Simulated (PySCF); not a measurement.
C$_{7}$H$_{17}$AlO$_{2}$ (SMILES C[O]1CC(C)(C)[O][Al]<-1([CH3])[CH3])

Input file:

```
{"job": {"kind": "uv", "xc": "CAM-B3LYP", "basis": "def2-SVPD", "ip": false, "nstates": 15}, "charge": 0, "multiplicity": 1}
Al     1.155006     0.288511     0.770280
C      0.997871     0.131936     2.724712
H      1.413407    -0.814638     3.112933
H     -0.048564     0.203441     3.067386
H      1.549915     0.939634     3.235944
C      2.872429    -0.112065    -0.094260
H      3.620574     0.664951     0.140989
H      2.800216    -0.161922    -1.193166
H      3.302579    -1.067173     0.254932
O      0.047348     1.431922    -0.000702
C     -0.926600     0.921156    -0.855293
C     -0.363720     0.761327    -2.270597
C     -2.139774     1.843145    -0.859690
C     -1.341410    -0.452620    -0.300193
O     -0.128952    -1.107092     0.085832
C     -0.275992    -2.388422     0.660821
H      0.035819     1.728628    -2.606522
H      0.461949     0.033741    -2.278573
H     -1.131648     0.427824    -2.986430
H     -1.844384     2.824104    -1.258469
H     -2.502031     1.992245     0.168151
H     -2.960696     1.447209    -1.478491
H     -1.865281    -1.078688    -1.041374
H     -1.976567    -0.334576     0.596070
H      0.727888    -2.756273     0.908624
H     -0.746866    -3.073778    -0.060990
H     -0.885094    -2.338148     1.578485
```

Command:

```sh
OMP_NUM_THREADS=2 python probes_run.py task.json out
```

Geometry: PBE0-D3(BJ)/def2-SVP.

Level of theory: CAM-B3LYP/def2-SVPD, SCF density, gas phase in PySCF 2.14.0.

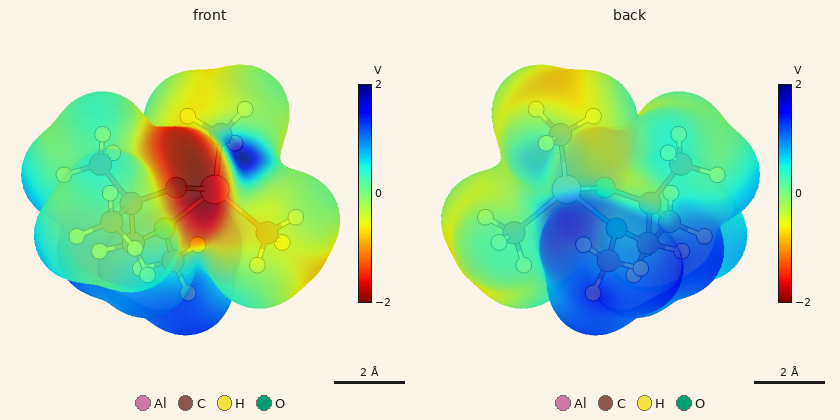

Figure 1. The electrostatic potential painted on the density surface at 0.002 e/bohr³, seen from the front and from behind; the colour scale runs from red (negative) to blue (positive).

**Describe the electrostatic potential map.**

The most negative region (about −1.9 V) lies over O10, the most positive (about +1.5 V) over Al1 and H26. O10 is a likely acceptor of a hydrogen bond.

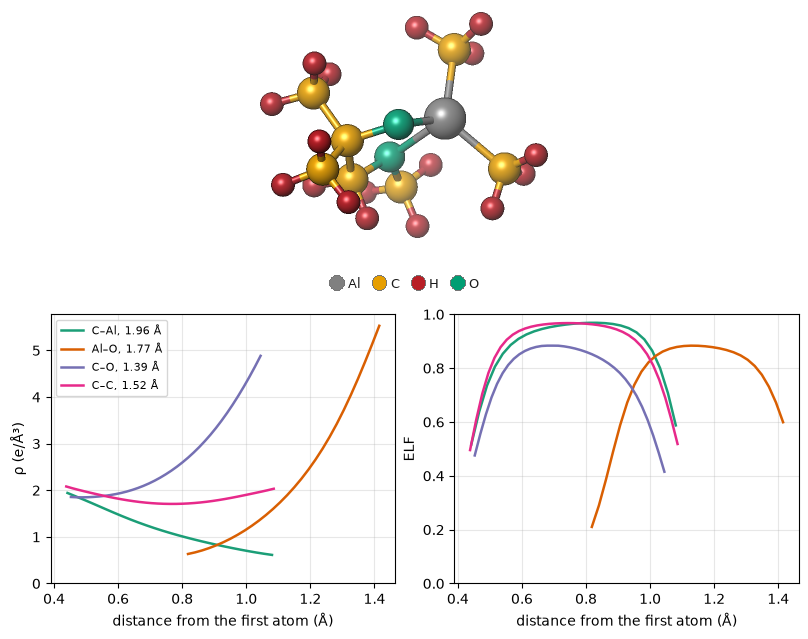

Figure 2. Electron density and ELF along straight lines between neighbouring atoms. The curves leave out the atomic cores. The structure is drawn too.

**Compare the contacts.**

C–Al (1.96 Å): ρ is about 0.73 e/Å³ halfway; the ELF peaks at about 0.95 between the atoms (a shared but strongly polarised pair).
Al–O (1.77 Å): ρ is about 0.76 e/Å³ halfway; the ELF peaks at about 0.90 in the valence shell of O, 0.6 Å from its nucleus, and is about 0.50 at the midpoint.
C–O (1.39 Å): ρ at the midpoint is about 2.1 e/Å³, with its minimum of 1.8 e/Å³ about 0.5 Å from C; the ELF peaks at about 0.90 between the atoms; a polar covalent bond.
C–C (1.52 Å): the density is about 1.7 e/Å³ at the midpoint; the ELF peaks at about 0.95 between the atoms: a shared electron pair.

The TDDFT CAM-B3LYP/def2-SVPD run behind this (27 atoms in its input) took 2.5 min on 2 threads of Intel Xeon Platinum 8259CL, with a peak memory of 2.4 GiB. The host was shared with other jobs.
